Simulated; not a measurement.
## Molecular dynamics, with input and output: CH$_{4}$AlCl (part 1 of 5)

- system: CH$_{4}$AlCl
- method: RKS PBE0/def2-SVP

It belongs to a series of runs on one base structure; here: dynamics from the start. Figures and captions count atoms from 1; the log counts them from 0 in places.

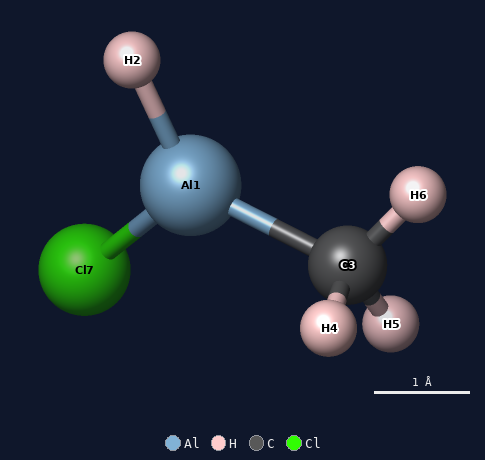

Figure 1. The input geometry (ball-and-stick view, seen at a tilt; atoms are numbered from 1 in the order of the input). Sticks mark near contacts.

**Input file**
```yaml
crystal:
  periodic: [false, false, false]
  atoms:
    - { symbol: Al, position_ang: [0.012858, 0.003604, 0.001177] }
    - { symbol: H, position_ang: [-0.108561, -0.044567, 1.57784] }
    - { symbol: C, position_ang: [1.68234, 0.015296, -0.992307] }
    - { symbol: H, position_ang: [2.038947, -1.019931, -1.136371] }
    - { symbol: H, position_ang: [1.570573, 0.462495, -1.992223] }
    - { symbol: H, position_ang: [2.477533, 0.553887, -0.451743] }
    - { symbol: Cl, position_ang: [-1.818188, 0.029116, -1.057173] }
basis:
  gaussian: { orbitals: def2-SVP }
hamiltonian:
  xc: pbe0
md:
  timestep: 0.25
  n_steps: 150
  ensemble: nvt_langevin
  temperature: 1000.0
  initial_velocities: maxwell_boltzmann
  seed: 423432
  friction: 0.02
```

Machine: 1 thread of Arm Neoverse V2, 24 GiB of memory available, shared host.

Command:
```bash
dft run input.yaml --threads 1 --pin off --max-ram 2048MiB --backend cpu --events-out ev --progress --plain --runs-dir out
```

**What the program printed**
```
Engine: dft, aarch64-unknown-linux-gnu
Functional definition: PBE0
  parameter a = 0.25
  parameter kappa = 0.804
  parameter beta = 0.06672455060314922
  exchange = (1 - a)*pbe_x(kappa = kappa, mu = beta*pi^2/3) + a*exact_x
  correlation = pbe_c(beta = beta)
723 factors; integrals over basis functions are off by at most 3.7e-4 eV
mean field evaluation 1: about -20203.6184 eV, gradient 4.4e1 eV
mean field evaluation 2: about -20201.8020 eV, gradient 4.8e1 eV
mean field evaluation 4: about -20208.3036 eV, gradient 1.2e0 eV
mean field evaluation 8: about -20208.3144 eV, gradient 7.8e-3 eV
mean field -20208.31437126 eV, -742.6418554562 hartree, gradient 9.2e-6 eV, S^2 0.000000; 0 other end points of the search recorded, 0 dependent functions left out
the calculation of the forces begins
reference -20208.31439767 eV, -742.6418564269 hartree; 20, 20 occupied and 50, 50 virtual orbitals, 723 factors
md step     0: t =     0.00 fs  T =   857.1 K  F+E_penalty+E_count = -20208.31437126 eV  E_kin = 0.775560 eV  (24 SCF iters)
these checks for a lower state are left out or cut short: starts, cluster_reference, orbital_swaps, neighbouring_geometries, increment
723 factors; integrals over basis functions are off by at most 3.7e-4 eV
mean field evaluation 16: about -20208.3121 eV, gradient 4.2e-1 eV
mean field -20208.31253664 eV, -742.6417880354 hartree, gradient 8.2e-6 eV, S^2 0.000000; 0 other end points of the search recorded, 0 dependent functions left out
the calculation of the forces begins
reference -20208.31256301 eV, -742.6417890042 hartree; 20, 20 occupied and 50, 50 virtual orbitals, 723 factors
md step     1: t =     0.25 fs  T =   883.2 K  F+E_penalty+E_count = -20208.31253664 eV  E_kin = 0.799115 eV  (22 SCF iters)
[... from here on the SCF iterations and repeated set-up lines of each step are left out, up to the last step ...]
md step     2: t =     0.50 fs  T =   825.1 K  F+E_penalty+E_count = -20208.30698368 eV  E_kin = 0.746585 eV  (22 SCF iters)
md step     3: t =     0.75 fs  T =   752.3 K  F+E_penalty+E_count = -20208.29835315 eV  E_kin = 0.680726 eV  (22 SCF iters)
md step     4: t =     1.00 fs  T =   761.0 K  F+E_penalty+E_count = -20208.28776326 eV  E_kin = 0.688536 eV  (20 SCF iters)
md step     5: t =     1.25 fs  T =   742.2 K  F+E_penalty+E_count = -20208.27538216 eV  E_kin = 0.671603 eV  (23 SCF iters)
md step     6: t =     1.50 fs  T =   723.3 K  F+E_penalty+E_count = -20208.26130999 eV  E_kin = 0.654450 eV  (23 SCF iters)
md step     7: t =     1.75 fs  T =   703.5 K  F+E_penalty+E_count = -20208.24650845 eV  E_kin = 0.636582 eV  (22 SCF iters)
md step     8: t =     2.00 fs  T =   727.3 K  F+E_penalty+E_count = -20208.23102056 eV  E_kin = 0.658035 eV  (21 SCF iters)
md step     9: t =     2.25 fs  T =   706.2 K  F+E_penalty+E_count = -20208.21516426 eV  E_kin = 0.638957 eV  (21 SCF iters)
md step    10: t =     2.50 fs  T =   728.8 K  F+E_penalty+E_count = -20208.20044211 eV  E_kin = 0.659457 eV  (22 SCF iters)
md step    11: t =     2.75 fs  T =   758.8 K  F+E_penalty+E_count = -20208.18787163 eV  E_kin = 0.686593 eV  (22 SCF iters)
md step    12: t =     3.00 fs  T =   758.9 K  F+E_penalty+E_count = -20208.17687682 eV  E_kin = 0.686650 eV  (22 SCF iters)
md step    13: t =     3.25 fs  T =   776.4 K  F+E_penalty+E_count = -20208.16638984 eV  E_kin = 0.702506 eV  (22 SCF iters)
md step    14: t =     3.50 fs  T =   789.9 K  F+E_penalty+E_count = -20208.15767106 eV  E_kin = 0.714751 eV  (22 SCF iters)
md step    15: t =     3.75 fs  T =   740.8 K  F+E_penalty+E_count = -20208.15146149 eV  E_kin = 0.670311 eV  (22 SCF iters)
md step    16: t =     4.00 fs  T =   760.4 K  F+E_penalty+E_count = -20208.14685157 eV  E_kin = 0.688028 eV  (23 SCF iters)
md step    17: t =     4.25 fs  T =   714.6 K  F+E_penalty+E_count = -20208.14299039 eV  E_kin = 0.646579 eV  (23 SCF iters)
md step    18: t =     4.50 fs  T =   744.1 K  F+E_penalty+E_count = -20208.13872962 eV  E_kin = 0.673252 eV  (23 SCF iters)
md step    19: t =     4.75 fs  T =   743.9 K  F+E_penalty+E_count = -20208.13346816 eV  E_kin = 0.673133 eV  (23 SCF iters)
md step    20: t =     5.00 fs  T =   733.1 K  F+E_penalty+E_count = -20208.12635479 eV  E_kin = 0.663301 eV  (23 SCF iters)
md step    21: t =     5.25 fs  T =   729.3 K  F+E_penalty+E_count = -20208.11586145 eV  E_kin = 0.659889 eV  (25 SCF iters)
md step    22: t =     5.50 fs  T =   700.4 K  F+E_penalty+E_count = -20208.10082388 eV  E_kin = 0.633758 eV  (23 SCF iters)
md step    23: t =     5.75 fs  T =   684.1 K  F+E_penalty+E_count = -20208.08128551 eV  E_kin = 0.618959 eV  (23 SCF iters)
md step    24: t =     6.00 fs  T =   685.7 K  F+E_penalty+E_count = -20208.05710757 eV  E_kin = 0.620415 eV  (23 SCF iters)
md step    25: t =     6.25 fs  T =   650.6 K  F+E_penalty+E_count = -20208.02828957 eV  E_kin = 0.588639 eV  (23 SCF iters)
md step    26: t =     6.50 fs  T =   644.8 K  F+E_penalty+E_count = -20207.99586172 eV  E_kin = 0.583471 eV  (23 SCF iters)
md step    27: t =     6.75 fs  T =   567.2 K  F+E_penalty+E_count = -20207.96287091 eV  E_kin = 0.513205 eV  (23 SCF iters)
md step    28: t =     7.00 fs  T =   570.0 K  F+E_penalty+E_count = -20207.93201999 eV  E_kin = 0.515748 eV  (22 SCF iters)
md step    29: t =     7.25 fs  T =   522.2 K  F+E_penalty+E_count = -20207.90313583 eV  E_kin = 0.472503 eV  (23 SCF iters)
md step    30: t =     7.50 fs  T =   478.4 K  F+E_penalty+E_count = -20207.87881668 eV  E_kin = 0.432844 eV  (23 SCF iters)
md step    31: t =     7.75 fs  T =   469.0 K  F+E_penalty+E_count = -20207.85882007 eV  E_kin = 0.424381 eV  (22 SCF iters)
md step    32: t =     8.00 fs  T =   442.3 K  F+E_penalty+E_count = -20207.84483087 eV  E_kin = 0.400179 eV  (22 SCF iters)
md step    33: t =     8.25 fs  T =   409.7 K  F+E_penalty+E_count = -20207.83999362 eV  E_kin = 0.370725 eV  (22 SCF iters)
md step    34: t =     8.50 fs  T =   433.9 K  F+E_penalty+E_count = -20207.84286476 eV  E_kin = 0.392589 eV  (22 SCF iters)
md step    35: t =     8.75 fs  T =   435.5 K  F+E_penalty+E_count = -20207.85032699 eV  E_kin = 0.394047 eV  (22 SCF iters)
md step    36: t =     9.00 fs  T =   442.3 K  F+E_penalty+E_count = -20207.85789735 eV  E_kin = 0.400239 eV  (23 SCF iters)
md step    37: t =     9.25 fs  T =   482.8 K  F+E_penalty+E_count = -20207.86582342 eV  E_kin = 0.436849 eV  (22 SCF iters)
md step    38: t =     9.50 fs  T =   539.6 K  F+E_penalty+E_count = -20207.87414257 eV  E_kin = 0.488256 eV  (22 SCF iters)
md step    39: t =     9.75 fs  T =   533.9 K  F+E_penalty+E_count = -20207.87871561 eV  E_kin = 0.483041 eV  (22 SCF iters)
md step    40: t =    10.00 fs  T =   555.0 K  F+E_penalty+E_count = -20207.87855652 eV  E_kin = 0.502175 eV  (22 SCF iters)
md step    41: t =    10.25 fs  T =   551.0 K  F+E_penalty+E_count = -20207.87357932 eV  E_kin = 0.498577 eV  (22 SCF iters)
md step    42: t =    10.50 fs  T =   552.5 K  F+E_penalty+E_count = -20207.86292660 eV  E_kin = 0.499955 eV  (22 SCF iters)
md step    43: t =    10.75 fs  T =   562.7 K  F+E_penalty+E_count = -20207.84624522 eV  E_kin = 0.509164 eV  (22 SCF iters)
md step    44: t =    11.00 fs  T =   539.1 K  F+E_penalty+E_count = -20207.82627126 eV  E_kin = 0.487792 eV  (25 SCF iters)
md step    45: t =    11.25 fs  T =   564.7 K  F+E_penalty+E_count = -20207.80509167 eV  E_kin = 0.510971 eV  (23 SCF iters)
md step    46: t =    11.50 fs  T =   530.6 K  F+E_penalty+E_count = -20207.78351113 eV  E_kin = 0.480058 eV  (23 SCF iters)
md step    47: t =    11.75 fs  T =   498.7 K  F+E_penalty+E_count = -20207.76206867 eV  E_kin = 0.451278 eV  (23 SCF iters)
md step    48: t =    12.00 fs  T =   488.8 K  F+E_penalty+E_count = -20207.74268859 eV  E_kin = 0.442235 eV  (23 SCF iters)
md step    49: t =    12.25 fs  T =   429.8 K  F+E_penalty+E_count = -20207.72774362 eV  E_kin = 0.388889 eV  (22 SCF iters)
md step    50: t =    12.50 fs  T =   452.8 K  F+E_penalty+E_count = -20207.71783701 eV  E_kin = 0.409747 eV  (22 SCF iters)
md step    51: t =    12.75 fs  T =   476.5 K  F+E_penalty+E_count = -20207.71453715 eV  E_kin = 0.431116 eV  (22 SCF iters)
md step    52: t =    13.00 fs  T =   494.8 K  F+E_penalty+E_count = -20207.71675273 eV  E_kin = 0.447698 eV  (22 SCF iters)
md step    53: t =    13.25 fs  T =   471.9 K  F+E_penalty+E_count = -20207.72436153 eV  E_kin = 0.426961 eV  (22 SCF iters)
md step    54: t =    13.50 fs  T =   487.7 K  F+E_penalty+E_count = -20207.73732679 eV  E_kin = 0.441246 eV  (22 SCF iters)
md step    55: t =    13.75 fs  T =   426.1 K  F+E_penalty+E_count = -20207.75335215 eV  E_kin = 0.385515 eV  (22 SCF iters)
md step    56: t =    14.00 fs  T =   446.3 K  F+E_penalty+E_count = -20207.77123306 eV  E_kin = 0.403799 eV  (22 SCF iters)
md step    57: t =    14.25 fs  T =   473.6 K  F+E_penalty+E_count = -20207.79329806 eV  E_kin = 0.428531 eV  (22 SCF iters)
md step    58: t =    14.50 fs  T =   485.0 K  F+E_penalty+E_count = -20207.82025093 eV  E_kin = 0.438835 eV  (22 SCF iters)
md step    59: t =    14.75 fs  T =   577.3 K  F+E_penalty+E_count = -20207.85148477 eV  E_kin = 0.522387 eV  (23 SCF iters)
md step    60: t =    15.00 fs  T =   564.4 K  F+E_penalty+E_count = -20207.88415907 eV  E_kin = 0.510641 eV  (22 SCF iters)
md step    61: t =    15.25 fs  T =   636.2 K  F+E_penalty+E_count = -20207.91674558 eV  E_kin = 0.575629 eV  (22 SCF iters)
md step    62: t =    15.50 fs  T =   680.0 K  F+E_penalty+E_count = -20207.94920765 eV  E_kin = 0.615257 eV  (22 SCF iters)
md step    63: t =    15.75 fs  T =   689.4 K  F+E_penalty+E_count = -20207.97794287 eV  E_kin = 0.623787 eV  (22 SCF iters)
md step    64: t =    16.00 fs  T =   728.8 K  F+E_penalty+E_count = -20208.00059422 eV  E_kin = 0.659465 eV  (23 SCF iters)
md step    65: t =    16.25 fs  T =   708.4 K  F+E_penalty+E_count = -20208.01530757 eV  E_kin = 0.640947 eV  (23 SCF iters)
md step    66: t =    16.50 fs  T =   768.0 K  F+E_penalty+E_count = -20208.02203330 eV  E_kin = 0.694861 eV  (23 SCF iters)
md step    67: t =    16.75 fs  T =   767.9 K  F+E_penalty+E_count = -20208.02230553 eV  E_kin = 0.694838 eV  (24 SCF iters)
md step    68: t =    17.00 fs  T =   756.5 K  F+E_penalty+E_count = -20208.01620995 eV  E_kin = 0.684457 eV  (22 SCF iters)
md step    69: t =    17.25 fs  T =   731.3 K  F+E_penalty+E_count = -20208.00546773 eV  E_kin = 0.661655 eV  (22 SCF iters)
md step    70: t =    17.50 fs  T =   770.8 K  F+E_penalty+E_count = -20207.99019052 eV  E_kin = 0.697450 eV  (22 SCF iters)
md step    71: t =    17.75 fs  T =   727.8 K  F+E_penalty+E_count = -20207.97024832 eV  E_kin = 0.658563 eV  (22 SCF iters)
md step    72: t =    18.00 fs  T =   688.4 K  F+E_penalty+E_count = -20207.95120543 eV  E_kin = 0.622898 eV  (23 SCF iters)
md step    73: t =    18.25 fs  T =   756.1 K  F+E_penalty+E_count = -20207.93685307 eV  E_kin = 0.684142 eV  (23 SCF iters)
md step    74: t =    18.50 fs  T =   731.3 K  F+E_penalty+E_count = -20207.92878443 eV  E_kin = 0.661699 eV  (22 SCF iters)
md step    75: t =    18.75 fs  T =   737.5 K  F+E_penalty+E_count = -20207.93105529 eV  E_kin = 0.667347 eV  (22 SCF iters)
md step    76: t =    19.00 fs  T =   725.6 K  F+E_penalty+E_count = -20207.94477866 eV  E_kin = 0.656574 eV  (23 SCF iters)
md step    77: t =    19.25 fs  T =   708.3 K  F+E_penalty+E_count = -20207.96737777 eV  E_kin = 0.640897 eV  (23 SCF iters)
md step    78: t =    19.50 fs  T =   783.2 K  F+E_penalty+E_count = -20207.99609750 eV  E_kin = 0.708695 eV  (22 SCF iters)
md step    79: t =    19.75 fs  T =   846.9 K  F+E_penalty+E_count = -20208.02722376 eV  E_kin = 0.766316 eV  (22 SCF iters)
md step    80: t =    20.00 fs  T =   848.8 K  F+E_penalty+E_count = -20208.05526256 eV  E_kin = 0.767978 eV  (22 SCF iters)
md step    81: t =    20.25 fs  T =   812.2 K  F+E_penalty+E_count = -20208.07768595 eV  E_kin = 0.734902 eV  (22 SCF iters)
md step    82: t =    20.50 fs  T =   919.3 K  F+E_penalty+E_count = -20208.09398804 eV  E_kin = 0.831809 eV  (28 SCF iters)
md step    83: t =    20.75 fs  T =   869.6 K  F+E_penalty+E_count = -20208.10174906 eV  E_kin = 0.786827 eV  (28 SCF iters)
md step    84: t =    21.00 fs  T =   923.4 K  F+E_penalty+E_count = -20208.10153087 eV  E_kin = 0.835478 eV  (22 SCF iters)
md step    85: t =    21.25 fs  T =   839.2 K  F+E_penalty+E_count = -20208.09444109 eV  E_kin = 0.759335 eV  (22 SCF iters)
md step    86: t =    21.50 fs  T =   850.7 K  F+E_penalty+E_count = -20208.08190871 eV  E_kin = 0.769754 eV  (23 SCF iters)
md step    87: t =    21.75 fs  T =   805.1 K  F+E_penalty+E_count = -20208.06602040 eV  E_kin = 0.728431 eV  (23 SCF iters)
md step    88: t =    22.00 fs  T =   815.1 K  F+E_penalty+E_count = -20208.04663078 eV  E_kin = 0.737499 eV  (24 SCF iters)
md step    89: t =    22.25 fs  T =   708.3 K  F+E_penalty+E_count = -20208.02477064 eV  E_kin = 0.640902 eV  (23 SCF iters)
md step    90: t =    22.50 fs  T =   686.5 K  F+E_penalty+E_count = -20208.00373897 eV  E_kin = 0.621174 eV  (23 SCF iters)
md step    91: t =    22.75 fs  T =   627.4 K  F+E_penalty+E_count = -20207.98341193 eV  E_kin = 0.567720 eV  (23 SCF iters)
md step    92: t =    23.00 fs  T =   566.3 K  F+E_penalty+E_count = -20207.96479067 eV  E_kin = 0.512420 eV  (23 SCF iters)
md step    93: t =    23.25 fs  T =   557.0 K  F+E_penalty+E_count = -20207.94868882 eV  E_kin = 0.504008 eV  (22 SCF iters)
md step    94: t =    23.50 fs  T =   589.4 K  F+E_penalty+E_count = -20207.93431386 eV  E_kin = 0.533276 eV  (22 SCF iters)
md step    95: t =    23.75 fs  T =   622.8 K  F+E_penalty+E_count = -20207.92319891 eV  E_kin = 0.563504 eV  (22 SCF iters)
md step    96: t =    24.00 fs  T =   601.1 K  F+E_penalty+E_count = -20207.91647448 eV  E_kin = 0.543891 eV  (22 SCF iters)
md step    97: t =    24.25 fs  T =   640.4 K  F+E_penalty+E_count = -20207.91104779 eV  E_kin = 0.579416 eV  (22 SCF iters)
md step    98: t =    24.50 fs  T =   630.1 K  F+E_penalty+E_count = -20207.90694007 eV  E_kin = 0.570158 eV  (22 SCF iters)
md step    99: t =    24.75 fs  T =   552.6 K  F+E_penalty+E_count = -20207.90658158 eV  E_kin = 0.500027 eV  (22 SCF iters)
md step   100: t =    25.00 fs  T =   580.3 K  F+E_penalty+E_count = -20207.90911135 eV  E_kin = 0.525077 eV  (22 SCF iters)
md step   101: t =    25.25 fs  T =   617.6 K  F+E_penalty+E_count = -20207.91336522 eV  E_kin = 0.558782 eV  (22 SCF iters)
md step   102: t =    25.50 fs  T =   683.6 K  F+E_penalty+E_count = -20207.91963871 eV  E_kin = 0.618539 eV  (23 SCF iters)
md step   103: t =    25.75 fs  T =   695.1 K  F+E_penalty+E_count = -20207.92699349 eV  E_kin = 0.628923 eV  (23 SCF iters)
md step   104: t =    26.00 fs  T =   706.8 K  F+E_penalty+E_count = -20207.93628446 eV  E_kin = 0.639518 eV  (23 SCF iters)
md step   105: t =    26.25 fs  T =   726.8 K  F+E_penalty+E_count = -20207.94614209 eV  E_kin = 0.657649 eV  (23 SCF iters)
md step   106: t =    26.50 fs  T =   710.6 K  F+E_penalty+E_count = -20207.95522085 eV  E_kin = 0.642954 eV  (23 SCF iters)
md step   107: t =    26.75 fs  T =   705.8 K  F+E_penalty+E_count = -20207.96309070 eV  E_kin = 0.638617 eV  (23 SCF iters)
md step   108: t =    27.00 fs  T =   707.9 K  F+E_penalty+E_count = -20207.96785800 eV  E_kin = 0.640517 eV  (23 SCF iters)
md step   109: t =    27.25 fs  T =   740.1 K  F+E_penalty+E_count = -20207.96866054 eV  E_kin = 0.669661 eV  (23 SCF iters)
md step   110: t =    27.50 fs  T =   762.7 K  F+E_penalty+E_count = -20207.96514333 eV  E_kin = 0.690080 eV  (25 SCF iters)
md step   111: t =    27.75 fs  T =   767.3 K  F+E_penalty+E_count = -20207.95633318 eV  E_kin = 0.694298 eV  (23 SCF iters)
md step   112: t =    28.00 fs  T =   754.5 K  F+E_penalty+E_count = -20207.94214262 eV  E_kin = 0.682716 eV  (22 SCF iters)
md step   113: t =    28.25 fs  T =   677.9 K  F+E_penalty+E_count = -20207.92427893 eV  E_kin = 0.613394 eV  (23 SCF iters)
md step   114: t =    28.50 fs  T =   648.9 K  F+E_penalty+E_count = -20207.90631673 eV  E_kin = 0.587167 eV  (23 SCF iters)
md step   115: t =    28.75 fs  T =   654.6 K  F+E_penalty+E_count = -20207.88993874 eV  E_kin = 0.592281 eV  (23 SCF iters)
md step   116: t =    29.00 fs  T =   625.3 K  F+E_penalty+E_count = -20207.87484603 eV  E_kin = 0.565805 eV  (23 SCF iters)
md step   117: t =    29.25 fs  T =   607.5 K  F+E_penalty+E_count = -20207.86114715 eV  E_kin = 0.549720 eV  (23 SCF iters)
md step   118: t =    29.50 fs  T =   593.3 K  F+E_penalty+E_count = -20207.85179569 eV  E_kin = 0.536825 eV  (23 SCF iters)
md step   119: t =    29.75 fs  T =   617.2 K  F+E_penalty+E_count = -20207.84888620 eV  E_kin = 0.558411 eV  (23 SCF iters)
md step   120: t =    30.00 fs  T =   625.3 K  F+E_penalty+E_count = -20207.85153580 eV  E_kin = 0.565799 eV  (23 SCF iters)
md step   121: t =    30.25 fs  T =   720.7 K  F+E_penalty+E_count = -20207.85905912 eV  E_kin = 0.652130 eV  (22 SCF iters)
md step   122: t =    30.50 fs  T =   780.4 K  F+E_penalty+E_count = -20207.87229867 eV  E_kin = 0.706091 eV  (22 SCF iters)
md step   123: t =    30.75 fs  T =   753.8 K  F+E_penalty+E_count = -20207.88788711 eV  E_kin = 0.682043 eV  (22 SCF iters)
md step   124: t =    31.00 fs  T =   753.1 K  F+E_penalty+E_count = -20207.90253937 eV  E_kin = 0.681385 eV  (23 SCF iters)
md step   125: t =    31.25 fs  T =   721.7 K  F+E_penalty+E_count = -20207.91747485 eV  E_kin = 0.652978 eV  (23 SCF iters)
md step   126: t =    31.50 fs  T =   804.9 K  F+E_penalty+E_count = -20207.93625315 eV  E_kin = 0.728268 eV  (23 SCF iters)
md step   127: t =    31.75 fs  T =   867.8 K  F+E_penalty+E_count = -20207.95851966 eV  E_kin = 0.785247 eV  (23 SCF iters)
md step   128: t =    32.00 fs  T =   905.1 K  F+E_penalty+E_count = -20207.97953228 eV  E_kin = 0.818914 eV  (23 SCF iters)
md step   129: t =    32.25 fs  T =   894.7 K  F+E_penalty+E_count = -20207.99817356 eV  E_kin = 0.809587 eV  (23 SCF iters)
md step   130: t =    32.50 fs  T =   890.2 K  F+E_penalty+E_count = -20208.01308864 eV  E_kin = 0.805457 eV  (23 SCF iters)
md step   131: t =    32.75 fs  T =   945.0 K  F+E_penalty+E_count = -20208.02390175 eV  E_kin = 0.855052 eV  (23 SCF iters)
md step   132: t =    33.00 fs  T =   903.1 K  F+E_penalty+E_count = -20208.03171414 eV  E_kin = 0.817131 eV  (25 SCF iters)
md step   133: t =    33.25 fs  T =   888.4 K  F+E_penalty+E_count = -20208.03668410 eV  E_kin = 0.803818 eV  (23 SCF iters)
md step   134: t =    33.50 fs  T =   847.9 K  F+E_penalty+E_count = -20208.03841838 eV  E_kin = 0.767194 eV  (23 SCF iters)
md step   135: t =    33.75 fs  T =   847.4 K  F+E_penalty+E_count = -20208.03570483 eV  E_kin = 0.766748 eV  (23 SCF iters)
md step   136: t =    34.00 fs  T =   793.1 K  F+E_penalty+E_count = -20208.02755904 eV  E_kin = 0.717610 eV  (23 SCF iters)
md step   137: t =    34.25 fs  T =   807.1 K  F+E_penalty+E_count = -20208.01594438 eV  E_kin = 0.730303 eV  (23 SCF iters)
md step   138: t =    34.50 fs  T =   813.4 K  F+E_penalty+E_count = -20208.00134476 eV  E_kin = 0.736011 eV  (23 SCF iters)
md step   139: t =    34.75 fs  T =   838.5 K  F+E_penalty+E_count = -20207.98384372 eV  E_kin = 0.758727 eV  (23 SCF iters)
md step   140: t =    35.00 fs  T =   858.3 K  F+E_penalty+E_count = -20207.96433318 eV  E_kin = 0.776618 eV  (23 SCF iters)
md step   141: t =    35.25 fs  T =   793.9 K  F+E_penalty+E_count = -20207.94337445 eV  E_kin = 0.718295 eV  (23 SCF iters)
md step   142: t =    35.50 fs  T =   791.6 K  F+E_penalty+E_count = -20207.92345609 eV  E_kin = 0.716260 eV  (23 SCF iters)
md step   143: t =    35.75 fs  T =   766.2 K  F+E_penalty+E_count = -20207.90581848 eV  E_kin = 0.693269 eV  (23 SCF iters)
md step   144: t =    36.00 fs  T =   703.3 K  F+E_penalty+E_count = -20207.89059773 eV  E_kin = 0.636315 eV  (22 SCF iters)
md step   145: t =    36.25 fs  T =   689.3 K  F+E_penalty+E_count = -20207.88041592 eV  E_kin = 0.623673 eV  (22 SCF iters)
md step   146: t =    36.50 fs  T =   730.9 K  F+E_penalty+E_count = -20207.87683242 eV  E_kin = 0.661340 eV  (22 SCF iters)
md step   147: t =    36.75 fs  T =   743.9 K  F+E_penalty+E_count = -20207.87801994 eV  E_kin = 0.673131 eV  (22 SCF iters)
md step   148: t =    37.00 fs  T =   850.7 K  F+E_penalty+E_count = -20207.88222259 eV  E_kin = 0.769753 eV  (22 SCF iters)
```

The PBE0/def2-SVP dynamics run behind this (7 atoms in its input) took 4.2 min on one thread of Arm Neoverse V2. The machine was shared, and the program was a development build.
